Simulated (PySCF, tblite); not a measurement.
# GeF4: metal-cation adducts, NMR shifts, part 2 of 3

tblite 0.8.0 and PySCF 2.14.0. Atoms count from 0. Earlier steps stand in the parts before.

## 11. Vibrational analysis with GFN2-xTB

What the job is given:

```
{"job": {"kind": "ir", "xc": "GFN2-xTB", "basis": "xTB"}, "charge": 1, "multiplicity": 1}
F      1.208228    -1.130404    -0.089581
Ge    -0.123379     0.106203    -0.001658
F      0.722525     1.534234    -0.047999
F     -1.003092    -0.259102    -1.361990
F     -0.826225    -0.268933     1.455514
Cu     2.697657    -2.521460    -0.178356
```

What it wrote:

```text
mode    cm-1     km/mol
  1      36.0      1.53
  2      36.6      1.58
  3     114.0     26.83
  4     125.2      0.70
  5     127.3      0.83
  6     176.7     50.26
  7     177.8     49.97
  8     193.5     37.36
  9     359.5    177.16
 10     510.6     35.46
 11     614.4    106.33
 12     614.7    106.42
ZPE 18.461  H(298)-E 45.295  G(298)-E -74.077 kJ/mol  S 400.38 J/(mol K)
```

The strongest bands and the atoms that carry them (share of the mass-weighted mode):

```tsv
cm⁻¹	km/mol	atoms
114	26.8	Cu5 60 %, F2 13 %, F3 12 %, F4 11 %
177	50.3	F0 36 %, Ge1 20 %, F3 16 %, F4 16 %
178	50.0	F0 37 %, Ge1 20 %, F2 18 %, F4 13 %
194	37.4	Ge1 46 %, F3 14 %, F4 14 %, F2 13 %
360	177.2	F0 87 %
511	35.5	F3 31 %, F4 31 %, F2 31 %
614	106.3	F2 44 %, Ge1 28 %, F4 26 %
615	106.4	F3 46 %, Ge1 28 %, F4 22 %
```

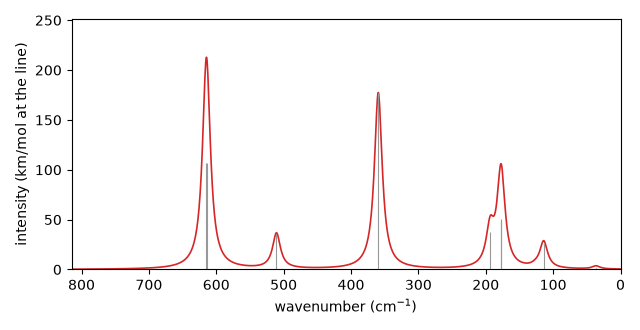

The infrared spectrum from these modes, unscaled. Lines are broadened to a width of 14 cm⁻¹ (Lorentzian).

## 12. Optimising the geometry at PBE0-D3(BJ)/def2-SVP

This step treats CuGeF4+, `[F][Ge]([F])([F])[F].[Cu+]`.

Settings changed since step 11:

```diff
@@ -1,2 +1,2 @@
-{"job": {"kind": "ir", "xc": "GFN2-xTB", "basis": "xTB"}, "charge": 1, "multiplicity": 1}
+{"job": {"xc": "PBE0", "basis": "def2-SVP", "d3": "d3bj", "grid": 1, "kind": "geom"}, "charge": 1, "multiplicity": 1}
 F      1.208228    -1.130404    -0.089581
```

What it wrote:

```text
step   0  E = -4115.05387490  max force = 0.027074
step   1  E = -4115.05418075  max force = 0.028608
step   2  E = -4115.05653756  max force = 0.002595
step   3  E = -4115.05662489  max force = 0.000442
step   4  E = -4115.05663921  max force = 0.000313
optimisation converged
```

It took 43 s on 1 thread of Intel Xeon Platinum 8259CL at 2.50GHz, shared host; peak memory 0.59 GiB.

Step by step:

```tsv
step	energy from step 0 (eV)	largest force component (eV/Å)
0	0.0000	1.3922
1	-0.0083	1.4711
2	-0.0725	0.1334
3	-0.0748	0.0227
4	-0.0752	0.0161
```

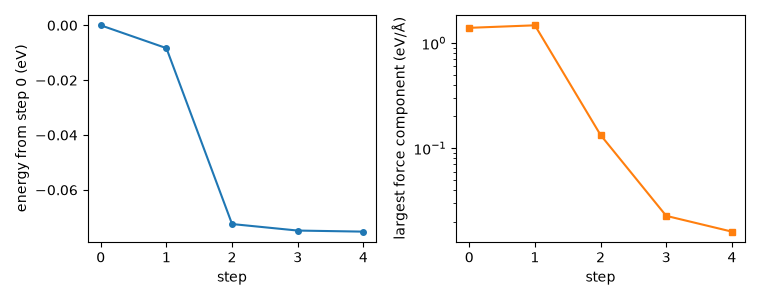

Energy and force, step by step.

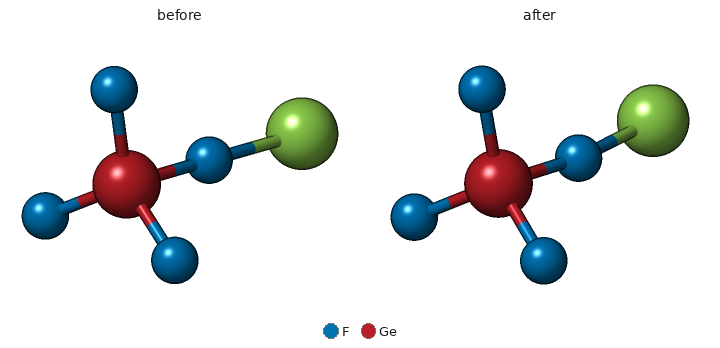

Before and after, at one scale.

Close pairs (by a distance rule), those that changed most:

```tsv
bond	before (Å)	after (Å)	change (Å)
F0–Cu5	2.040	1.981	-0.059
F0–Ge1	1.819	1.775	-0.044
Ge1–F3	1.661	1.684	+0.023
Ge1–F2	1.660	1.683	+0.023
Ge1–F4	1.661	1.682	+0.021
```

The next job starts from the end point, and lists it.

```tsv
at the end point	value
rotational constants (GHz, main isotopes)	3.326, 0.680, 0.680
```

## 13. Single point (CuGeF₄+): wB97X-D3(BJ)/def2-TZVP

Geometry: PBE0-D3(BJ)/def2-SVP.

What the job is given:

```
{"job": {"kind": "sp", "xc": "wB97X", "basis": "def2-TZVP", "d3": "d3bj", "grid": 2}, "charge": 1, "multiplicity": 1}
F      1.226332    -1.142423    -0.043127
Ge    -0.090862     0.043899     0.054609
F      0.704344     1.526357    -0.002752
F     -1.029265    -0.292000    -1.302513
F     -0.846038    -0.285590     1.520996
Cu     2.710850    -2.389414    -0.451058
```

What it wrote:

```text
coarse grid: 36056 points
cycle   1  E = -4116.3839924322  dE = -4.155e-02  |g| = 2.265e+00  |ddm| = 2.326e+00
cycle   2  E = -4115.8446494167  dE =  5.393e-01  |g| = 3.683e+00  |ddm| = 1.727e+00
cycle   3  E = -4116.8705500417  dE = -1.026e+00  |g| = 2.475e-01  |ddm| = 9.068e-01
cycle   4  E = -4116.8757674483  dE = -5.217e-03  |g| = 1.505e-01  |ddm| = 1.421e-01
cycle   5  E = -4116.8777030189  dE = -1.936e-03  |g| = 1.412e-02  |ddm| = 4.958e-02
cycle   6  E = -4116.8777703483  dE = -6.733e-05  |g| = 5.702e-03  |ddm| = 1.735e-02
cycle   7  E = -4116.8777855725  dE = -1.522e-05  |g| = 3.029e-03  |ddm| = 6.730e-03
cycle   8  E = -4116.8777940149  dE = -8.442e-06  |g| = 1.880e-03  |ddm| = 6.057e-03
final grid: 72496 points
cycle   9  E = -4116.8777548678  dE = -3.817e-06  |g| = 2.180e-03  |ddm| = 4.197e-03
cycle  10  E = -4116.8777556056  dE = -7.377e-07  |g| = 4.173e-03  |ddm| = 3.250e-03
cycle  11  E = -4116.8777570216  dE = -1.416e-06  |g| = 6.124e-04  |ddm| = 1.017e-03
cycle  12  E = -4116.8777577630  dE = -7.413e-07  |g| = 5.490e-04  |ddm| = 2.405e-03
cycle  13  E = -4116.8777581332  dE = -3.703e-07  |g| = 6.391e-05  |ddm| = 2.767e-03
cycle  14  E = -4116.8777581379  dE = -4.650e-09  |g| = 3.102e-05  |ddm| = 3.146e-04
converged SCF energy = -4116.8777581379
```

Wall time 18 s (1 thread of Intel Xeon Platinum 8259CL at 2.50GHz, shared host); peak memory 0.91 GiB.

## 14. Optimising the geometry with GFN2-xTB

This step treats LiGeF₄+, `[F][Ge]([F])([F])[F].[Li+]`.

What the job is given:

```
{"job": {"kind": "relax", "xc": "GFN2-xTB", "basis": "xTB"}, "charge": 1, "multiplicity": 1}
F      1.308800    -1.106800    -0.112500
Ge    -0.006900     0.009500    -0.030500
F      0.632900     1.576900    -0.038400
F     -1.048100    -0.216800    -1.342800
F     -0.848800    -0.251400     1.453300
Li     2.609100    -2.520100    -0.152400
```

What it wrote:

```text
step      E/eV     max force
  0    -567.74688    2.051
  1    -567.82925    1.234
  2    -567.89044    0.463
  3    -567.89829    0.446
  4    -567.92039    0.416
  5    -567.93390    0.491
  6    -567.94719    0.529
  7    -567.95834    0.421
  8    -567.96565    0.289
  9    -567.97262    0.296
 10    -567.97883    0.247
 11    -567.98070    0.083
 12    -567.98093    0.043
 13    -567.98109    0.048
 14    -567.98137    0.064
 15    -567.98155    0.054
 16    -567.98162    0.025
 17    -567.98165    0.017
 18    -567.98168    0.018
 19    -567.98172    0.027
 20    -567.98176    0.022
 21    -567.98177    0.009
```

Along the way:

```tsv
step	energy from step 0 (eV)	largest force (eV/Å)
0	0.0000	2.0510
1	-0.0824	1.2341
2	-0.1436	0.4633
3	-0.1514	0.4463
4	-0.1735	0.4160
5	-0.1870	0.4912
6	-0.2003	0.5286
7	-0.2115	0.4212
8	-0.2188	0.2894
9	-0.2257	0.2960
10	-0.2319	0.2472
11	-0.2338	0.0829
12	-0.2340	0.0432
13	-0.2342	0.0479
14	-0.2345	0.0644
15	-0.2347	0.0536
16	-0.2347	0.0249
17	-0.2348	0.0171
18	-0.2348	0.0182
19	-0.2348	0.0267
20	-0.2349	0.0223
21	-0.2349	0.0088
```

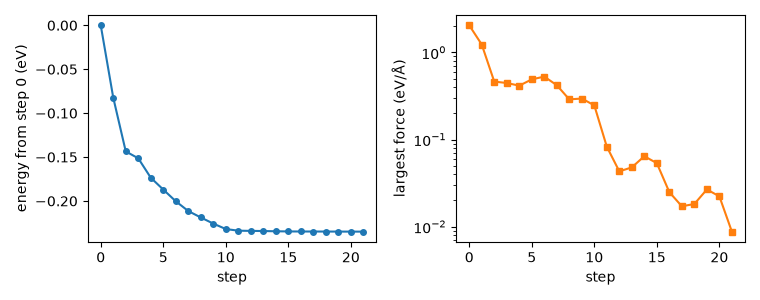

Energy and force, step by step.

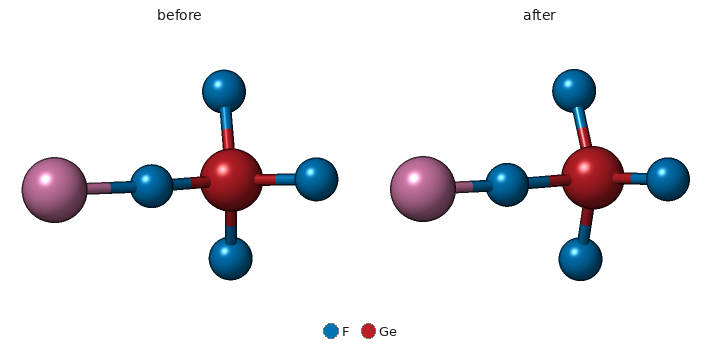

Before and after, at one scale.

Distances of close pairs at the start and the end, largest changes first:

```tsv
bond	before (Å)	after (Å)	change (Å)
F0–Li5	1.921	1.709	-0.212
F0–Ge1	1.727	1.814	+0.086
Ge1–F4	1.726	1.662	-0.063
Ge1–F2	1.693	1.661	-0.032
Ge1–F3	1.690	1.662	-0.028
```

The end geometry stands in the next job.

## 15. Harmonic vibrations with GFN2-xTB

What the job is given:

```
{"job": {"kind": "ir", "xc": "GFN2-xTB", "basis": "xTB"}, "charge": 1, "multiplicity": 1}
F      1.256516    -1.127047    -0.102880
Ge    -0.090297     0.084136    -0.006208
F      0.745526     1.519261    -0.049931
F     -0.961168    -0.308484    -1.366554
F     -0.763796    -0.337916     1.453868
Li     2.460231    -2.338759    -0.151577
```

What it wrote:

```text
mode    cm-1     km/mol
  1      56.0     50.30
  2      56.5     49.33
  3     131.8      0.93
  4     133.5      1.39
  5     173.0     76.54
  6     192.6     91.39
  7     194.5     89.68
  8     311.8     11.37
  9     507.3      2.70
 10     534.8    281.14
 11     613.8    115.86
 12     615.0    115.30
ZPE 21.058  H(298)-E 46.376  G(298)-E -67.541 kJ/mol  S 382.08 J/(mol K)
```

The strongest bands and the atoms that carry them (share of the mass-weighted mode):

```tsv
cm⁻¹	km/mol	atoms
56	50.3	Li5 56 %, F4 23 %, F3 11 %
56	49.3	Li5 56 %, F2 22 %, F3 13 %
173	76.5	F2 23 %, Ge1 22 %, F3 22 %, F4 21 %
193	91.4	F0 46 %, Ge1 16 %, F3 12 %, F4 11 %
194	89.7	F0 48 %, Ge1 16 %, F4 12 %, F3 10 %
535	281.1	Li5 54 %, F0 42 %
614	115.9	F4 37 %, F3 34 %, Ge1 28 %
615	115.3	F2 48 %, Ge1 28 %, F3 13 %, F4 10 %
```

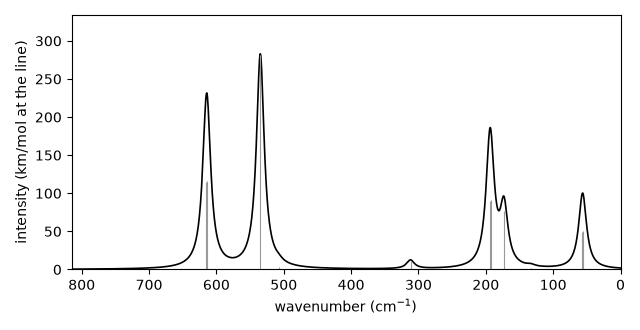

The infrared spectrum from these modes, unscaled. Lines are broadened to a width of 14 cm⁻¹ (Lorentzian).

## 16. Optimising the geometry at PBE0-D3(BJ)/def2-SVP

This step treats LiGeF₄+, `[F][Ge]([F])([F])[F].[Li+]`.

Settings changed since step 15:

```diff
@@ -1,2 +1,2 @@
-{"job": {"kind": "ir", "xc": "GFN2-xTB", "basis": "xTB"}, "charge": 1, "multiplicity": 1}
+{"job": {"xc": "PBE0", "basis": "def2-SVP", "d3": "d3bj", "grid": 1, "kind": "geom"}, "charge": 1, "multiplicity": 1}
 F      1.256516    -1.127047    -0.102880
```

What it wrote:

```text
step   0  E = -2482.59254167  max force = 0.022401
step   1  E = -2482.59290660  max force = 0.024334
step   2  E = -2482.59462121  max force = 0.005333
step   3  E = -2482.59450184  max force = 0.007788
step   4  E = -2482.59490379  max force = 0.000809
step   5  E = -2482.59491699  max force = 0.001111
step   6  E = -2482.59493919  max force = 0.000515
step   7  E = -2482.59496269  max force = 0.000390
step   8  E = -2482.59498009  max force = 0.000176
step   9  E = -2482.59493051  max force = 0.000970
step  10  E = -2482.59497444  max force = 0.000450
step  11  E = -2482.59498362  max force = 0.000122
optimisation converged
```

Run time: 54 s. Hardware: 1 thread of Intel Xeon Platinum 8259CL at 2.50GHz, shared host.

Step by step: (the energy doesn't fall at every step)

```tsv
step	energy from step 0 (eV)	largest force component (eV/Å)
0	0.0000	1.1519
1	-0.0099	1.2513
2	-0.0566	0.2742
3	-0.0533	0.4005
4	-0.0643	0.0416
5	-0.0646	0.0571
6	-0.0652	0.0265
7	-0.0659	0.0201
8	-0.0664	0.0091
9	-0.0650	0.0499
10	-0.0662	0.0231
11	-0.0664	0.0063
```

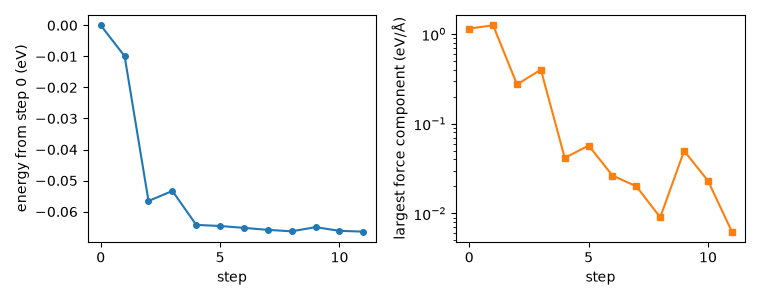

Energy and force, step by step.

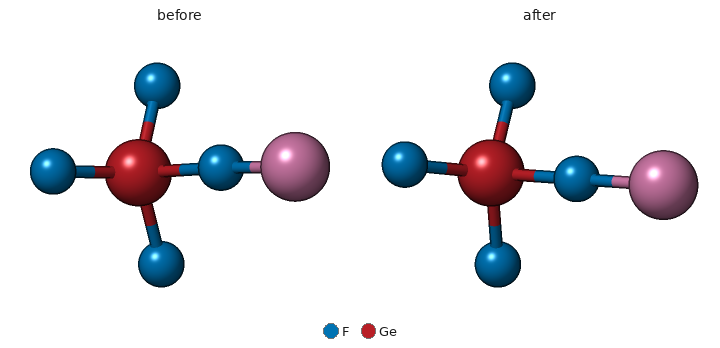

Before and after, at one scale.

Close pairs (by a distance rule), those that changed most:

```tsv
bond	before (Å)	after (Å)	change (Å)
F0–Li5	1.709	1.759	+0.051
F0–Ge1	1.814	1.778	-0.036
Ge1–F2	1.661	1.683	+0.021
Ge1–F3	1.662	1.682	+0.020
Ge1–F4	1.662	1.682	+0.020
```

The final coordinates are the input of the step that follows.

```tsv
at the end point	value
point group (found at 0.08 Å tolerance)	C3v
rotational constants (GHz, main isotopes)	3.323, 2.250, 2.243
```

## 17. Single point (LiGeF₄+): wB97X-D3(BJ)/def2-TZVP

Geometry: PBE0-D3(BJ)/def2-SVP.

What the job is given:

```
{"job": {"kind": "sp", "xc": "wB97X", "basis": "def2-TZVP", "d3": "d3bj", "grid": 2}, "charge": 1, "multiplicity": 1}
F      1.200243    -1.188127    -0.198254
Ge    -0.037724     0.058095     0.075759
F      0.824193     1.501078    -0.002153
F     -1.124376    -0.184515    -1.185609
F     -0.649562    -0.296759     1.601806
Li     2.434745    -2.400514    -0.515742
```

What it wrote:

```text
coarse grid: 33704 points
cycle   1  E = -2483.7938886543  dE = -1.900e-02  |g| = 1.212e+00  |ddm| = 2.170e+00
cycle   2  E = -2483.7631122494  dE =  3.078e-02  |g| = 1.460e+00  |ddm| = 1.257e+00
cycle   3  E = -2483.9991876964  dE = -2.361e-01  |g| = 5.911e-02  |ddm| = 5.905e-01
cycle   4  E = -2483.9996687635  dE = -4.811e-04  |g| = 2.585e-02  |ddm| = 4.146e-02
cycle   5  E = -2483.9997539715  dE = -8.521e-05  |g| = 1.160e-02  |ddm| = 1.632e-02
cycle   6  E = -2483.9997734267  dE = -1.946e-05  |g| = 1.537e-03  |ddm| = 6.187e-03
cycle   7  E = -2483.9997738443  dE = -4.176e-07  |g| = 7.131e-04  |ddm| = 1.236e-03
final grid: 70304 points
cycle   8  E = -2484.0000912105  dE = -4.884e-07  |g| = 7.115e-04  |ddm| = 1.018e-03
cycle   9  E = -2484.0000912147  dE = -4.263e-09  |g| = 6.629e-04  |ddm| = 4.577e-04
cycle  10  E = -2484.0000912555  dE = -4.079e-08  |g| = 4.959e-05  |ddm| = 2.285e-04
cycle  11  E = -2484.0000912558  dE = -3.010e-10  |g| = 2.415e-05  |ddm| = 2.665e-05
converged SCF energy = -2484.0000912558
```

Wall time 9.8 s (1 thread of Intel Xeon Platinum 8259CL at 2.50GHz, shared host); peak memory 0.72 GiB.

## 18. Metal-cation adducts: wB97X-D3(BJ)/def2-TZVP

This step combines the energies above: geometries from PBE0-D3(BJ)/def2-SVP, zero-point and thermal terms from GFN2-xTB.

What the job is given:

```
{"job": {"kind": "mc", "partners": ["Ag+", "Cu+", "Li+"], "geom": {"xc": "PBE0", "basis": "def2-SVP", "d3": "d3bj", "grid": 1}, "level": {"xc": "wB97X", "basis": "def2-TZVP", "d3": "d3bj"}}, "charge": 0, "multiplicity": 1}
F      1.292605    -1.100700    -0.107211
Ge     0.003851     0.000811    -0.007449
F      0.615426     1.584525    -0.041589
F     -1.045635    -0.231446    -1.322237
F     -0.845538    -0.247588     1.441985
```

Output (the driver's rows laid out field by field):

```text
metal-cation adducts, wB97X-D3(BJ)/def2-TZVP // PBE0-D3(BJ)/def2-SVP

row 1
  formula                 AgF4Ge
  charge                  1
  multiplicity            1
  smiles                  [F][Ge]([F])([F])[F].[Ag+]
  kept                    yes
  pieces                  1
  point_group             Cs
  partner                 Ag+
  start_atom              0
  bound_to                0 F 2.268
  nearest                 0 F 2.268
  parent_bonds_kept       yes
  faults                  thermal_terms_from_another_structure
  electronic              56.85
  enthalpy                55.91
  free_energy             33.88

row 2
  formula                 CuF4Ge
  charge                  1
  multiplicity            1
  smiles                  [F][Ge]([F])([F])[F].[Cu+]
  kept                    yes
  pieces                  1
  point_group             C1
  partner                 Cu+
  start_atom              0
  bound_to                0 F 1.981
  nearest                 0 F 1.981
  parent_bonds_kept       yes
  electronic              82.45
  enthalpy                81.62
  free_energy             59.61
  partner_charge          0.917

row 3
  formula                 F4GeLi
  charge                  1
  multiplicity            1
  smiles                  [F][Ge]([F])([F])[F].[Li+]
  kept                    yes
  pieces                  1
  point_group             C3v
  partner                 Li+
  start_atom              0
  bound_to                0 F 1.759
  nearest                 0 F 1.759
  parent_bonds_kept       yes
  electronic              86.42
  enthalpy                84.51
  free_energy             59.88
  partner_charge          0.953
```

Run time: 4.5 min. Hardware: 1 thread of Intel Xeon Platinum 8259CL at 2.50GHz, shared host.

Some single points behind these values are not shown above.

Energy given off on binding (kJ/mol, gas phase, 298 K for the thermal columns):

```tsv
partner	nearest atom	electronic	enthalpy	free energy
Ag+	F0, 2.27 Å	56.9	55.9	33.9
Cu+	F0, 1.98 Å	82.5	81.6	59.6
Li+	F0, 1.76 Å	86.4	84.5	59.9
```

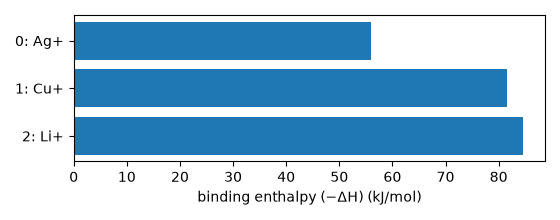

Energy given off on binding, as enthalpies.

The driver flags rows whose values are rough: thermal terms taken from another structure (Ag+).

## 19. NMR shifts: GIAO PBE0/pcSseg-1

What the job is given:

```
{"job": {"kind": "nmr", "xc": "PBE0", "basis": "pcSseg-1", "pop": false}, "charge": 0, "multiplicity": 1}
F      1.292605    -1.100700    -0.107211
Ge     0.003851     0.000811    -0.007449
F      0.615426     1.584525    -0.041589
F     -1.045635    -0.231446    -1.322237
F     -0.845538    -0.247588     1.441985
```

Method: GIAO PBE0/pcSseg-1 NMR shielding, non-relativistic, gas phase.

What it wrote:

```text
coarse grid: 28616 points
cycle   1  E = -2475.4073191809  dE = -1.967e-01  |g| = 1.386e+00  |ddm| = 2.574e+00
cycle   2  E = -2475.1004774236  dE =  3.068e-01  |g| = 2.050e+00  |ddm| = 1.966e+00
cycle   3  E = -2475.6314646073  dE = -5.310e-01  |g| = 1.105e-01  |ddm| = 1.245e+00
cycle   4  E = -2475.6328033092  dE = -1.339e-03  |g| = 4.835e-02  |ddm| = 5.572e-02
cycle   5  E = -2475.6330143971  dE = -2.111e-04  |g| = 2.409e-03  |ddm| = 1.634e-02
cycle   6  E = -2475.6330149093  dE = -5.122e-07  |g| = 4.878e-04  |ddm| = 1.219e-03
final grid: 59456 points
cycle   7  E = -2475.6331122562  dE = -9.528e-08  |g| = 6.019e-04  |ddm| = 9.833e-04
cycle   8  E = -2475.6331122042  dE =  5.205e-08  |g| = 8.986e-04  |ddm| = 9.112e-04
cycle   9  E = -2475.6331123082  dE = -1.040e-07  |g| = 4.069e-05  |ddm| = 4.836e-04
cycle  10  E = -2475.6331123084  dE = -2.328e-10  |g| = 8.982e-06  |ddm| = 3.164e-05
converged SCF energy = -2475.6331123084

GIAO shielding tensors (ppm)
atom      isotropic    diamagn.    paramagn.     s11        s22        s33       span
  0 F      337.750     474.467    -136.717    292.322    292.422    428.505    136.183
  1 Ge    1467.076    2754.971   -1287.896   1466.662   1466.976   1467.589      0.926
  2 F      337.803     474.472    -136.670    292.427    292.530    428.450    136.023
  3 F      337.762     474.464    -136.702    292.336    292.429    428.521    136.185
  4 F      337.762     474.477    -136.714    292.348    292.434    428.504    136.156
```

Wall time 7.2 s (1 thread of Intel Xeon Platinum 8259CL at 2.50GHz, shared host); peak memory 0.66 GiB.

The references, computed at this level on geometries of the same kind, shield at (ppm): ¹⁹F CFCl3 177.2, ⁷³Ge GeMe4 1330. Their shielding less the atom's gives the shift. The references are single molecules in the gas phase, so shifts against H2O, NH3, PH3, H3PO4 or CFCl3 are not on the usual liquid scales and can be off by tens of ppm. Atoms listed in one row are averaged.

```tsv
atoms	environment	σ (ppm)	δ (ppm)
F0, F2, F3, F4	fluorine bonded to Ge	337.8	-160.5
Ge1	germanium bonded to 4 F	1467	-137
```

[end of part 2 of 3]
